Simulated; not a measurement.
# doublet [CHBr3]+: levels of theory compared

Aim: a comparison of 6 runs (UHF/def2-SVP, UB2PLYP/def2-SVP, UBHLYP/def2-SVP, UCAM-B3LYP/def2-SVP, UPBE/def2-SVP, UCCSD/def2-SVP) of doublet [CHBr3]+. 

The results are computed with an electronic-structure code.

48 further runs of the same task are left out: 2 that didn't finish, 46 set aside as unsound or not needed. Runs told in other sessions of the task aren't counted.

## (1) The molecule

The species is [CHBr3]+ (5 atoms), meant as a doublet with charge +1. As SMILES of the parent species, `BrC(Br)Br`. Geometry: relaxed at PBE0-D4/def2-TZVP. That shape belongs to the parent species and isn't relaxed for this state.

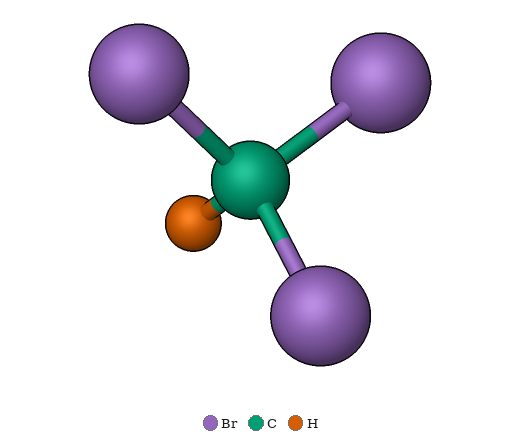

Viewed from a chosen angle; bromine purple, carbon teal, hydrogen orange.

## (2) A single-point energy at UHF/def2-SVP (run 1)

in.yaml reads:

```yaml
crystal:
  periodic: [false, false, false]
  atoms:
    - {symbol: Br, position_ang: [-0.678530, 0.301690, 1.738170]}
    - {symbol: C, position_ang: [0.069950, 0.097560, -0.020620]}
    - {symbol: Br, position_ang: [1.208400, -1.447050, -0.136140]}
    - {symbol: Br, position_ang: [-1.291550, 0.082940, -1.377570]}
    - {symbol: H, position_ang: [0.691730, 0.964850, -0.203840]}
basis:
  gaussian:
    orbitals: def2-SVP
total_charge: 1
magnetization:
  spin_polarized: true
  initial_magnetization: 1
hamiltonian:
  xc: hf
accuracy: high
output: {orbitals: {seedname: orbitals}}
```

Run with:

```bash
$ dft run in.yaml --threads 1 --pin off --max-ram 3480MiB --events-out events.jsonl --progress --plain --runs-dir runs
```

Log:

```text
Warning: RAYON_NUM_THREADS=1 ignored (pool sized by the plan → 1); use --threads N
Functional definition: HF
  name "HF"
  exchange = exact_x
  correlation = 0
2196 factors; integrals over basis functions are off by at most 4.7e-9 eV
mean field evaluation 1: about -211004.4272 eV, gradient 1.0e1 eV
mean field evaluation 2: about -211004.5105 eV, gradient 1.0e1 eV
mean field evaluation 4: about -211005.2920 eV, gradient 2.0e0 eV
mean field evaluation 8: about -211005.3324 eV, gradient 1.4e-1 eV
mean field evaluation 16: about -211005.3327 eV, gradient 5.5e-3 eV
mean field evaluation 32: about -211003.0049 eV, gradient 1.5e1 eV
mean field evaluation 64: about -211005.6879 eV, gradient 1.5e-1 eV
mean field evaluation 96: about -211004.7254 eV, gradient 7.6e-1 eV
mean field evaluation 128: about -211003.5468 eV, gradient 1.3e1 eV
mean field evaluation 160: about -211005.7059 eV, gradient 1.6e0 eV
mean field evaluation 192: about -211005.4934 eV, gradient 3.7e0 eV
mean field evaluation 224: about -211005.4695 eV, gradient 1.1e0 eV
mean field evaluation 256: about -211005.5656 eV, gradient 1.9e0 eV
mean field evaluation 288: about -211005.3327 eV, gradient 6.1e-4 eV
mean field evaluation 320: about -211005.7361 eV, gradient 2.5e-8 eV
mean field evaluation 352: about -211005.6746 eV, gradient 1.1e0 eV
mean field evaluation 384: about -211004.2141 eV, gradient 9.9e0 eV
mean field evaluation 416: about -211005.6788 eV, gradient 3.3e-1 eV
mean field -211005.73612764 eV, -7754.3177778658 hartree, gradient 2.7e-8 eV, S^2 0.760602; 11 other end points of the search recorded, 0 dependent functions left out
reference -211005.73612764 eV, -7754.3177778658 hartree; 56, 55 occupied and 59, 60 virtual orbitals, 2196 factors
Total energy: -211005.73612764 eV, -7754.3177778658 hartree
```

Run time: 2.2 min. Hardware: 1 thread of Arm Neoverse V2, shared host; peak memory 0.9 GiB.

## (3) The energy at UB2PLYP/def2-SVP (run 2)

molecule.yaml reads:

```yaml
basis:
  gaussian: {orbitals: def2-SVP}
crystal:
  periodic: [false, false, false]
  atoms:
    - {symbol: Br, position_ang: [-0.678530, 0.301690, 1.738170]}
    - {symbol: C, position_ang: [0.069950, 0.097560, -0.020620]}
    - {symbol: Br, position_ang: [1.208400, -1.447050, -0.136140]}
    - {symbol: Br, position_ang: [-1.291550, 0.082940, -1.377570]}
    - {symbol: H, position_ang: [0.691730, 0.964850, -0.203840]}
total_charge: 1
magnetization: {spin_polarized: true, initial_magnetization: 1}
hamiltonian: {xc: {name: B2PLYP}}
correlation: {frozen_orbitals: {Br: 9, C: 1, H: 0}}
accuracy: high
output: {orbitals: {seedname: orbitals}}
```

Run with:

```bash
$ dft run molecule.yaml --threads 1 --pin off --max-ram 3480MiB --events-out events.jsonl --progress --plain --runs-dir runs
```

Log, cut to the lines that bear on the results:

```text
Warning: RAYON_NUM_THREADS=1 ignored (pool sized by the plan → 1); use --threads N
Functional definition: B2PLYP
  name "B2PLYP"
[...]
2196 factors; integrals over basis functions are off by at most 4.7e-9 eV
[...]
mean field -211114.18996320 eV, -7758.3033828101 hartree, gradient 8.8e-8 eV, S^2 0.756161; 6 other end points of the search recorded, 0 dependent functions left out
28 core orbitals not correlated: weight in the atoms' cores, before any rotation towards them, 1.000 or more for the frozen orbitals, at most 0.000 for the correlated occupied ones
reference -211114.18998588 eV, -7758.3033836436 hartree; 28, 27 occupied and 59, 60 virtual orbitals, 2196 factors
second order -27.66215471 eV of doubles, -0.00000000 eV of singles
Total energy: -211121.65876765 eV, -7758.5778563112 hartree
```

It took 1.7 min on 1 thread of Arm Neoverse V2, shared host; peak memory 0.92 GiB.

## (4) A single-point energy at UBHLYP/def2-SVP (run 3)

input.yaml reads:

```yaml
crystal:
  periodic: [false, false, false]
  atoms:
    - {symbol: Br, position_ang: [-0.678530, 0.301690, 1.738170]}
    - {symbol: C, position_ang: [0.069950, 0.097560, -0.020620]}
    - {symbol: Br, position_ang: [1.208400, -1.447050, -0.136140]}
    - {symbol: Br, position_ang: [-1.291550, 0.082940, -1.377570]}
    - {symbol: H, position_ang: [0.691730, 0.964850, -0.203840]}
basis:
  gaussian: {orbitals: def2-SVP}
total_charge: 1
magnetization: {spin_polarized: true, initial_magnetization: 1}
hamiltonian: {xc: {name: BHLYP}}
accuracy: high
output: {orbitals: {seedname: orbitals}}
```

Run with:

```bash
$ dft run input.yaml --threads 1 --pin off --max-ram 3480MiB --events-out events.jsonl --progress --plain --runs-dir runs
```

Log:

```text
Warning: RAYON_NUM_THREADS=1 ignored (pool sized by the plan → 1); use --threads N
Functional definition: BHLYP
  name "BHLYP"
  parameter a = 0.5
  exchange = (1 - a)*b88_x + a*exact_x
  correlation = lyp_c
2196 factors; integrals over basis functions are off by at most 4.7e-9 eV
mean field evaluation 1: about -211152.5565 eV, gradient 1.3e1 eV
mean field evaluation 2: about -211152.2123 eV, gradient 1.5e1 eV
mean field evaluation 4: about -211153.4160 eV, gradient 5.8e-1 eV
mean field evaluation 8: about -211153.4592 eV, gradient 1.6e-2 eV
mean field evaluation 16: about -211153.4592 eV, gradient 2.3e-4 eV
mean field evaluation 32: about -211153.4592 eV, gradient 1.1e-6 eV
mean field -211153.45921310 eV, -7759.7465011263 hartree, gradient 6.7e-8 eV, S^2 0.755491; 6 other end points of the search recorded, 0 dependent functions left out
reference -211153.45923734 eV, -7759.7465020170 hartree; 56, 55 occupied and 59, 60 virtual orbitals, 2196 factors
Total energy: -211153.45923734 eV, -7759.7465020170 hartree
```

Wall time 79 s (1 thread of Arm Neoverse V2, shared host); peak memory 0.92 GiB.

Runs 4 to 5 aren't shown in full; the table further down has their settings and results.

## (5) A single-point energy at UCCSD/def2-SVP (run 6)

run.yaml reads:

```yaml
crystal:
  periodic: [false, false, false]
  atoms:
    - {symbol: Br, position_ang: [-0.678530, 0.301690, 1.738170]}
    - {symbol: C, position_ang: [0.069950, 0.097560, -0.020620]}
    - {symbol: Br, position_ang: [1.208400, -1.447050, -0.136140]}
    - {symbol: Br, position_ang: [-1.291550, 0.082940, -1.377570]}
    - {symbol: H, position_ang: [0.691730, 0.964850, -0.203840]}
basis:
  gaussian:
    orbitals: def2-SVP
total_charge: 1
magnetization:
  spin_polarized: true
  initial_magnetization: 1
correlation:
  method: ccsd
  frozen_orbitals: {Br: 9, C: 1, H: 0}
accuracy: high
scf:
  omitted_lower_state_checks: [cluster_reference, increment]
```

Run with:

```bash
$ dft run run.yaml --threads 1 --pin off --max-ram 3480MiB --events-out events.jsonl --progress --plain --runs-dir runs
```

Log:

```text
Warning: RAYON_NUM_THREADS=1 ignored (pool sized by the plan → 1); use --threads N
[... 20 lines left out ...]
28 core orbitals not correlated: weight in the atoms' cores, before any rotation towards them, 1.000 or more for the frozen orbitals, at most 0.000 for the correlated occupied ones
[... 42 lines left out ...]
Total energy: -211028.41681657 eV, -7755.1512778104 hartree
Checks for a lower state left out: cluster_reference, increment
```

It took 8 min on 1 thread of Arm Neoverse V2, shared host; peak memory 1.9 GiB.

## (6) The series

| run | level | frozen core orbitals | energy (Eh) | HOMO energy (eV) | LUMO energy (eV) | ⟨S²⟩ | wall time |
| --- | --- | --- | --- | --- | --- | --- | --- |
| 1 | UHF/def2-SVP | – | -7754.317778 | -16.26 | -8.85 | 0.761 | 2.2 min |
| 2 | UB2PLYP/def2-SVP | 28 | -7758.577856 | -14.78 | -11.41 | 0.756 | 1.7 min |
| 3 | UBHLYP/def2-SVP | – | -7759.746502 | -14.92 | -11.70 | 0.755 | 79 s |
| 4 | UCAM-B3LYP/def2-SVP | – | -7760.156589 | -15.22 | -11.45 | 0.754 | 69 s |
| 5 | UPBE/def2-SVP | – | -7758.633746 | -12.91 | -12.55 | 0.751 | 24 s |
| 6 | UCCSD/def2-SVP | 28 | -7755.151278 | – | – | 0.761 | 8 min |

## (7) What came out

```
                                           quantity           value
                                run 6: total energy  -7755.15128 Eh
run 6: correlation energy (28 core orbitals frozen)      -833.5 mEh
           run 6: ⟨S²⟩ of the reference determinant           0.761
                               run 6: T1 diagnostic           0.053
```

**Reading.** Totals of different functionals can't be ranked against each other. All runs together took 15 min, the longest 8 min.
